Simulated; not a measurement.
# CH6Al2: short molecular-dynamics run in Python

How does CH6Al2 move over a short run? The task is a short molecular-dynamics run, for CH6Al2. SMILES: [AlH2][CH2][AlH2].

All numbers are computed with the Python package of the program. Level of theory: BLYP+D3(BJ)/def2-SVP.

### 1 The system

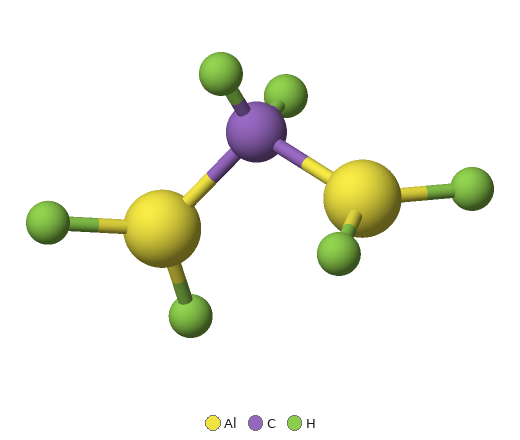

The starting structure, viewed from a chosen angle; aluminium yellow, carbon purple, hydrogen green.

No structure file is read: the coordinates are typed or built in the script.

### 2 Script

File md_ch6al2.py:

```python
"""A short Born-Oppenheimer trajectory of CH6Al2."""

import dft as az
import numpy as np

GEOMETRY = """
Al   -0.75260    0.91180   -1.07640
C     0.77810    0.07240   -0.26460
Al    0.15210   -1.02960    1.26560
H    -1.91920    0.07880   -1.67330
H    -0.88380    2.54290   -1.16360
H     1.27790   -0.55720   -1.01610
H     1.52190    0.85060    0.09230
H     0.48450   -2.58920    1.27240
H    -0.57040   -0.32680    2.54660
"""

molecule = az.Crystal.molecule()
for line in GEOMETRY.strip().splitlines():
    symbol, *xyz = line.split()
    molecule = molecule.atom(symbol, [float(v) for v in xyz])

base = (
    molecule.calculation()
    .basis(gaussian="def2-SVP")
    .functional("BLYP", dispersion="d3bj")
)
symbols = [site.symbol for site in molecule.cartesian_sites]
start = np.array([site.position_ang for site in molecule.cartesian_sites], dtype=float)
summary = base.relax(force_tolerance=0.02).run(threads=1).report
end = np.array(summary["positions_ang"])
minimum = az.Crystal.molecule()
for symbol, place in zip(symbols, end):
    minimum = minimum.atom(symbol, place.tolist())

# dynamics from the relaxed geometry
base = minimum.calculation()
base = base.basis(gaussian="def2-SVP").functional("BLYP", dispersion="d3bj")
base = base.md("nvt_langevin", timestep=1.0, steps=30, temperature=300, initial_velocities="maxwell_boltzmann", seed=46, friction=0.01)
frames = []
result = base.session().plan().execute(on_event=lambda e: frames.append(e["data"]) if e["event"] == "md_step" else None)
print("t (fs)   E_pot (eV)      E_kin (eV)   T (K)   d(0-1) (A)")
for f in frames[::2]:
    xyz = np.array(f["positions_ang"])
    print(f"{f['time_fs']:6.2f} {f['lagrangian_ev']:14.5f} {f['e_kin_ev']:10.5f} {f['temperature_k']:8.1f} {np.linalg.norm(xyz[0] - xyz[1]):9.4f}")
print("mean temperature", round(float(np.mean([f["temperature_k"] for f in frames])), 1), "K")
```

### 3 Running it

Command:

```
> python md_ch6al2.py
```

What it wrote:

```text
t (fs)   E_pot (eV)      E_kin (eV)   T (K)   d(0-1) (A)
  0.00   -14322.33143    0.31022    266.7    1.9586
  2.00   -14322.28270    0.29094    250.1    1.9765
  4.00   -14322.22850    0.21721    186.7    1.9941
  6.00   -14322.21060    0.17271    148.5    2.0098
  8.00   -14322.19161    0.17267    148.4    2.0216
 10.00   -14322.18470    0.14649    125.9    2.0302
 12.00   -14322.18053    0.17120    147.2    2.0370
 14.00   -14322.15744    0.19719    169.5    2.0409
 16.00   -14322.17383    0.22067    189.7    2.0430
 18.00   -14322.19282    0.22866    196.6    2.0415
 20.00   -14322.16543    0.22114    190.1    2.0351
 22.00   -14322.18509    0.24482    210.4    2.0272
 24.00   -14322.18315    0.24209    208.1    2.0197
 26.00   -14322.13587    0.22883    196.7    2.0105
 28.00   -14322.13354    0.24548    211.0    2.0017
 30.00   -14322.10277    0.21298    183.1    1.9938
mean temperature 187.4 K
```

Run time: 56 s. Hardware: 1 thread of Intel Xeon 6975P-C (Granite Rapids), shared host; peak memory 0.22 GiB.

Lines on the test bed's own set-up are left out of the output.

### 4 Run by run

One row for each of the 2 runs:

```
run  kind of run  energy from run 1 (eV)  SCF cycles in all  CPU time (s)
  1   relaxation                  0.0000                113            17
  2     dynamics                  0.2286                263            39
```

### 5 Path of the relaxation of run 1

The steps of the relaxation:

| step | E - E(step 1) (eV) | largest force component (eV/Å) |
| --- | --- | --- |
| 1 | 0.0000 | 1.3514 |
| 2 | -0.0824 | 0.3415 |
| 3 | -0.1137 | 0.0814 |
| 4 | -0.1260 | 0.0401 |
| 5 | -0.1312 | 0.1186 |
| 6 | -0.1339 | 0.0825 |
| 7 | -0.1363 | 0.0560 |
| 8 | -0.1377 | 0.0442 |
| 9 | -0.1369 | 0.0980 |
| 10 | -0.1383 | 0.0228 |
| 11 | -0.1385 | 0.0234 |
| 12 | -0.1386 | 0.0210 |
| 13 | -0.1386 | 0.0168 |

Step 1 is the start. Step 9 was tried and not accepted.

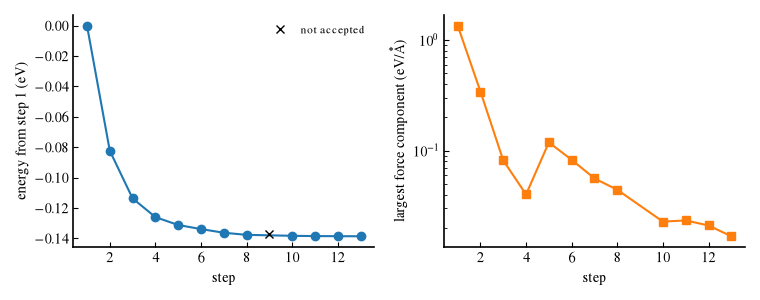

Energy and largest force along the relaxation.

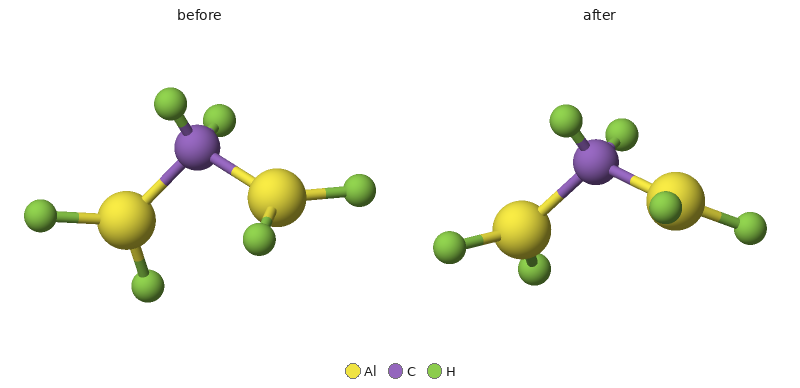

The structure before (left) and after (right) the relaxation, drawn at the same scale.

Before: Bond lengths: Al1–C2 1.925 Å, C2–Al3 1.987 Å, Al1–H4 1.553 Å, Al1–H5 1.639 Å, C2–H6 1.100 Å, C2–H7 1.134 Å, Al3–H8 1.595 Å, Al3–H9 1.630 Å. Angles: Al1–C2–Al3 108.4°, Al1–C2–H6 108.8°, Al1–C2–H7 110.8°, Al3–C2–H6 110.6°, Al3–C2–H7 110.2°, H6–C2–H7 108.0°, C2–Al1–H4 121.7°, C2–Al1–H5 121.3°, H4–Al1–H5 117.0°, C2–Al3–H8 118.7°, C2–Al3–H9 120.4°, H8–Al3–H9 120.7°.

After: Bond lengths: Al1–C2 1.959 Å, C2–Al3 1.957 Å, Al1–H4 1.597 Å, Al1–H5 1.598 Å, C2–H6 1.113 Å, C2–H7 1.113 Å, Al3–H8 1.597 Å, Al3–H9 1.597 Å. Angles: Al1–C2–Al3 119.1°, Al1–C2–H6 106.8°, Al1–C2–H7 106.8°, Al3–C2–H6 107.0°, Al3–C2–H7 107.0°, H6–C2–H7 110.1°, C2–Al1–H4 120.0°, C2–Al1–H5 120.0°, H4–Al1–H5 120.0°, C2–Al3–H8 120.0°, C2–Al3–H9 120.0°, H8–Al3–H9 119.9°.

### 6 The trajectory

One row in 2:

```
time (fs)  T (K)  change of potential energy (meV/atom)  mean square move (Å²)
      0.0    267                                    0.0                 0.0000
      2.0    250                                    5.4                 0.0016
      4.0    187                                   11.4                 0.0051
      6.0    148                                   13.4                 0.0092
      8.0    148                                   15.5                 0.0130
     10.0    126                                   16.3                 0.0174
     12.0    147                                   16.8                 0.0221
     14.0    170                                   19.3                 0.0271
     16.0    190                                   17.5                 0.0325
     18.0    197                                   15.4                 0.0390
     20.0    190                                   18.4                 0.0478
     22.0    210                                   16.3                 0.0578
     24.0    208                                   16.5                 0.0700
     26.0    197                                   21.7                 0.0855
     28.0    211                                   22.0                 0.1030
     30.0    183                                   25.4                 0.1222
```

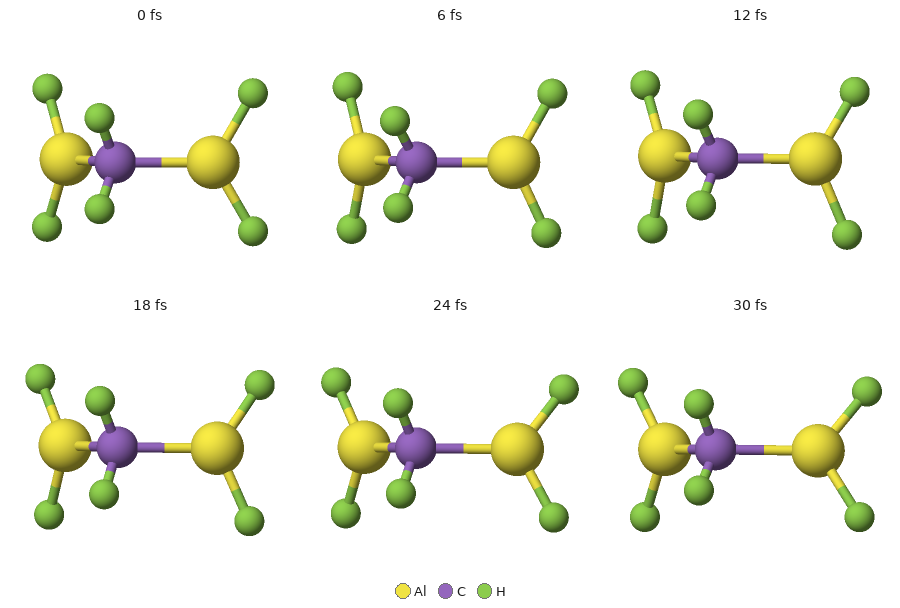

Snapshots along the run, at one scale. Sticks are drawn by distance alone, so a stretched bond can lose its stick.

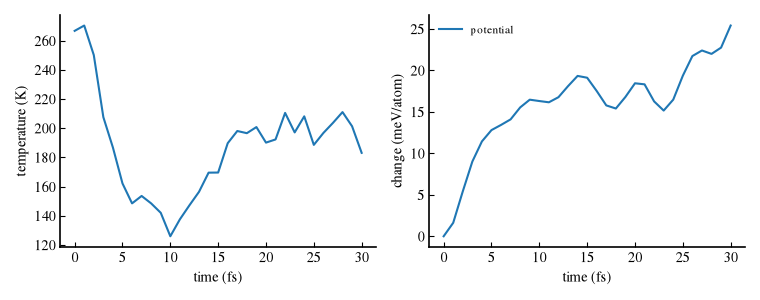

Temperature and energies against time.

Positions (Å) and forces (eV/Å) at 30.0 fs:

```xyz
9

Al   -0.796    0.989   -1.215   -0.080    0.176   -0.323
C     0.666    0.067   -0.223   -0.742   -1.081    0.042
Al    0.300   -1.020    1.479    0.344    0.450    0.181
H    -1.547    0.407   -2.554    0.321   -0.085    0.467
H    -1.314    2.485   -0.850    0.187   -0.282    0.157
H     1.162   -0.618   -0.961   -0.349   -0.140    0.105
H     1.450    0.776    0.025    0.442    0.794    0.442
H    -0.558   -2.396    1.566    0.130    0.290   -0.259
H     0.895   -0.516    2.964   -0.253   -0.122   -0.812
```

### 7 What came out

| quantity | value |
| --- | --- |
| runs compared | 2 |
| moves of the relaxation of run 1 | 11 |
| energy gained in run 1 | 0.139 eV |
| last largest force component of run 1 | 0.0168 eV/Å |
| length of the run | 30 steps, 30 fs |
| mean temperature, second half | 196 K |
| farthest move | 0.75 Å |

**Reading.** Run 1: The relaxation took 11 moves; the largest shift is 0.814 Å. So large a move can change the bonding: the results belong to the relaxed structure. The temperature swings between 126 and 270 K, with a mean of 196 K in the second half; 9 atoms fluctuate widely. 30 fs show the first vibrations only, not equilibrium. What to keep in mind:
- The trajectory is only some femtoseconds long, and gives no averages; where the script doesn't relax first, it starts from a rough generated geometry.
- The printed temperature counts all 3N degrees of freedom under Langevin dynamics, so the first row lies under the target.
- With hydrogen a step over 0.5 fs is long.
